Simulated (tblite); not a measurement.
**Run report: CF₃, frequency calculation**

System: CF₃, multiplicity 2, SMILES F[C](F)F.
Method: GFN2-xTB harmonic vibrations, gas phase (tblite 0.8.0).

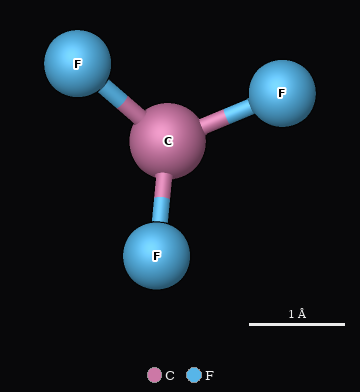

The structure as given in the input (ball-and-stick view, seen on its broad side). Bond lengths as drawn: C–F 1.32 Å.

## Input file
```
{"job": {"kind": "ir", "xc": "GFN2-xTB", "basis": "xTB"}, "charge": 0, "multiplicity": 2}
C      1.294248     0.296677     0.224690
F      1.228557     1.268295    -0.666656
F      2.341362    -0.484219     0.033658
F      1.231961     0.751779     1.462314
```

The first line tells a small driver script what to run in tblite; the rest is the geometry in Å.

Run as:
```bash
OMP_NUM_THREADS=1 python <driver script> task.json out
```

## Log
```
mode    cm-1     km/mol
  1     435.8     12.71
  2     435.9     12.71
  3     532.1     28.13
  4    1014.1      8.56
  5    1206.6    342.44
  6    1206.7    342.44
ZPE 28.897  H(298)-E 40.969  G(298)-E -38.868 kJ/mol  S 267.77 J/(mol K)
```

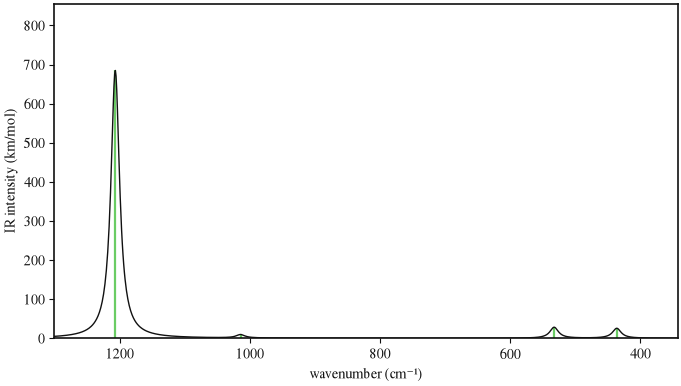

Harmonic infrared spectrum, unscaled: sticks (degenerate modes added up, dark ones marked on the axis) with a Lorentzian envelope of 16 cm⁻¹ full width, scaled to the tallest stick. 6 modes from 436 to 1207 cm⁻¹, none imaginary. The strongest line is at 1207 cm⁻¹ (685 km/mol). All modes, in cm⁻¹ (km/mol): 436 (12.7), 436 (12.7), 532 (28), 1014 (8.6), 1207 (342), 1207 (342).

## Summary

```json
{"quantity": "outcome", "value": "converged"}
{"quantity": "total energy", "value": "−442.1837 eV"}
{"quantity": "zero-point energy", "value": "6.9070 kcal/mol"}
{"quantity": "hardware", "value": "1 CPU thread, shared host"}
{"quantity": "peak memory", "value": "0.4 GiB"}
```

Cost: the GFN2-xTB harmonic vibrations run behind this (4 atoms in its input) took 0.07 s of wall time on one thread of Arm Neoverse V1. The machine was shared, so the time is rough.
